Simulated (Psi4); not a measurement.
**Single-point calculation of CH3Cl2Si**

The run: single-point calculation of CH3Cl2Si, multiplicity 4, SMILES [CH2][SiH](Cl)Cl. Method and program: wB97X-V/6-31G*, UKS (Psi4 1.11).

The run did not end well. The geometry is that of the parent species in another charge or spin state. The geometry comes from this level: PBE0-D4/def2-TZVP.

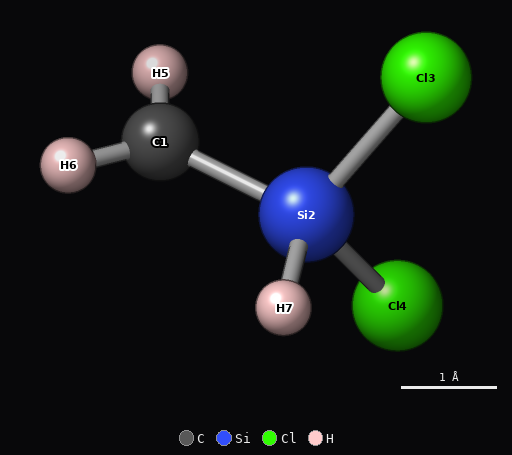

*The input geometry (ball-and-stick view, seen at a tilt; atoms are numbered from 1 in the order of the input).*

Input (calc.in)
```
memory 2.2 GB

molecule geom {
  0 4
  C
  Si 1 1.822577
  Cl 2 2.049014 1 110.0375
  Cl 2 2.048751 1 109.98181 3 -118.70851
  H 1 1.084948 2 122.14119 4 -58.24878
  H 1 1.085069 5 115.80329 2 179.84052
  H 2 1.475195 1 112.53432 5 -178.91823
  symmetry c1
}

set {
  basis 6-31G*
  reference uks
  puream true
  e_convergence 1e-09
  d_convergence 1e-08
  scf_type pk
  dft_radial_points 99
  dft_spherical_points 590
  maxiter 100
}

energy_value, wavefunction = energy("wb97x-v", return_wfn=True)
print_variables()
```

Command:
```bash
psi4 -n 1 calc.in calc.out
```

The program's output
```
Psi4 1.11 release

   => Loading Basis Set <=

    Name: 6-31G*
    Role: ORBITAL
    Keyword: BASIS

         ---------------------------------------------------------
                                   SCF
                              UKS Reference
                        1 Threads,   2098 MiB Core
         ---------------------------------------------------------

  ==> Geometry <==

    Molecular point group: c1
    Full point group: C1

    Geometry (in Angstrom), charge = 0, multiplicity = 4:

       Center              X                  Y                   Z               Mass
    ------------   -----------------  -----------------  -----------------  -----------------
         C            0.512397875513     0.303483464892    -2.025300705853    12.000000000000
         SI           0.512397875513     0.303483464892    -0.202723705853    27.976926534650
         CL           0.512397875513    -1.621500783243     0.499340405629    34.968852682000
         CL          -1.176338275220     1.228365533323     0.497379167088    34.968852682000
         H           -0.286852359217    -0.149452419284    -2.602501112829     1.007825032230
         H            1.313826152190     0.754528282859    -2.601187868662     1.007825032230
         H            1.684947139405     0.997536104204     0.362625253318     1.007825032230

  Running in c1 symmetry.

  Rotational constants: A =      0.14999  B =      0.08187  C =      0.05809 [cm^-1]
  Rotational constants: A =   4496.67996  B =   2454.46521  C =   1741.35183 [MHz]
  Nuclear repulsion =  261.789124727627154

  Charge       = 0
  Multiplicity = 4
  Electrons    = 57
  Nalpha       = 30
  Nbeta        = 27

  ==> Algorithm <==

  SCF Algorithm Type is PK.
  DIIS enabled.
  MOM disabled.
  Fractional occupation disabled.
  Guess Type is SAD.
  Energy threshold   = 1.00e-09
  Density threshold  = 1.00e-08
  Integral threshold = 1.00e-12

  ==> Primary Basis <==

  Basis Set: 6-31G*
    Blend: 6-31G*
    Number of shells: 36
    Number of basis functions: 74
    Number of Cartesian functions: 78
    Spherical Harmonics?: true
    Max angular momentum: 2

  ==> DFT Potential <==

   => LibXC <=

    Version 7.1.2

   => Composite Functional: WB97X-V <=

    wB97X-V Hyb-GGA Exchange-Correlation Functional

    Deriv               =              1
    GGA                 =           TRUE
    Meta                =          FALSE

    Exchange Hybrid     =           TRUE
    MP2 Hybrid          =          FALSE

   => Exchange-Correlation Functionals <=

    1.0000   wB97X-V range-separated functional

   => Exact (HF) Exchange <=

    0.8330            HF,LR [omega = 0.3000]
    0.1670               HF

   => LibXC Density Thresholds  <==

    XC_HYB_GGA_XC_WB97X_V:  1.00E-14

   => VV10 Non-Local Parameters <=

    VV10 B              =     6.0000E+00
    VV10 C              =     1.0000E-02

   => Molecular Quadrature <=

    Radial Scheme          =       TREUTLER
    Pruning Scheme         =           NONE
    Nuclear Scheme         =       TREUTLER

    Blocking Scheme        =         OCTREE
    BS radius alpha        =              1
    Pruning alpha          =              1
    Radial Points          =             99
    Spherical Points       =            590
    Total Points           =         385340
    Total Blocks           =           2841
    Max Points             =            256
    Max Functions          =             71
    Weights Tolerance      =       1.00E-15

  ==> Integral Setup <==

  Using in-core PK algorithm.
   Calculation information:
      Number of atoms:                   7
      Number of AO shells:              36
      Number of primitives:            108
      Number of atomic orbitals:        78
      Number of basis functions:        74

      Integral cutoff                 1.00e-12
      Number of threads:                 1

  Performing in-core PK
  Using 11555100 doubles for integral storage.
  We computed 194954 shell quartets total.
  Whereas there are 222111 unique shell quartets.

  Computing range-separated integrals for PK
  We computed 194954 wK shell quartets total.
  Whereas there are 222111 wK unique shell quartets.

  ==> DiskJK: Disk-Based J/K Matrices <==

    J tasked:                  Yes
    K tasked:                  Yes
    wK tasked:                 Yes
    Omega:               3.000E-01
    Memory [MiB]:              932
    Schwarz Cutoff:          1E-12

  Cached 100.0% of DFT collocation blocks in 0.626 [GiB].

  Minimum eigenvalue in the overlap matrix is 9.5649902530E-03.
  Reciprocal condition number of the overlap matrix is 2.2277456728E-03.
    Using symmetric orthogonalization.

  ==> Pre-Iterations <==

  SCF Guess: Superposition of Atomic Densities via on-the-fly atomic UHF (no occupation information).

   -------------------------
    Irrep   Nso     Nmo
   -------------------------
     A         74      74
   -------------------------
    Total      74      74
   -------------------------

  ==> Iterations <==

                        Total Energy        Delta E     RMS |[F,P]|

   @UKS iter SAD: -1249.13416819635404   -1.24913e+03   0.00000e+00
   @UKS iter   1: -1249.22007822424052   -8.59100e-02   3.99070e-03 ADIIS/DIIS
   @UKS iter   2: -1249.26140558671159   -4.13274e-02   2.53049e-03 ADIIS/DIIS
   @UKS iter   3: -1249.28204267919705   -2.06371e-02   3.76855e-04 ADIIS/DIIS
   @UKS iter   4: -1249.28324804341196   -1.20536e-03   1.84214e-04 ADIIS/DIIS
   @UKS iter   5: -1249.28365770774576   -4.09664e-04   9.06012e-05 DIIS
   @UKS iter   6: -1249.28383224904587   -1.74541e-04   5.60614e-05 DIIS
   @UKS iter   7: -1249.28397546730798   -1.43218e-04   4.05449e-05 DIIS
   @UKS iter   8: -1249.28406628263474   -9.08153e-05   2.94332e-05 DIIS
   @UKS iter   9: -1249.28413476319315   -6.84806e-05   2.24535e-05 DIIS
[... 23 lines of further cycles ...]
   @UKS iter  33: -1249.28430879309076    2.03175e-06   1.71181e-05 DIIS
   @UKS iter  34: -1249.28430751114843    1.28194e-06   1.75624e-05 DIIS
   @UKS iter  35: -1249.28431141103056   -3.89988e-06   1.31419e-05 DIIS
   @UKS iter  36: -1249.28431455762779   -3.14660e-06   8.58482e-06 DIIS
   @UKS iter  37: -1249.28431356645342    9.91174e-07   1.12251e-05 DIIS
   @UKS iter  38: -1249.28431850651850   -4.94007e-06   1.03793e-05 DIIS
   @UKS iter  39: -1249.28431488897854    3.61754e-06   9.18028e-06 DIIS
   @UKS iter  40: -1249.28431722829623   -2.33932e-06   5.32879e-06 DIIS
   @UKS iter  41: -1249.28431893595143   -1.70766e-06   1.75061e-06 DIIS
   @UKS iter  42: -1249.28431928245163   -3.46500e-07   1.89980e-06 DIIS
```

What the run reported

```tsv
quantity	value
outcome	stopped at the time limit
hardware	1 thread of Intel Xeon @ 2.50GHz (Skylake/Cascade Lake), 32 GiB of memory available, shared host
wall time	10 min
peak memory	0.97 GiB
```

Diagnosis

The run was cut off by its time limit, so the output is incomplete.
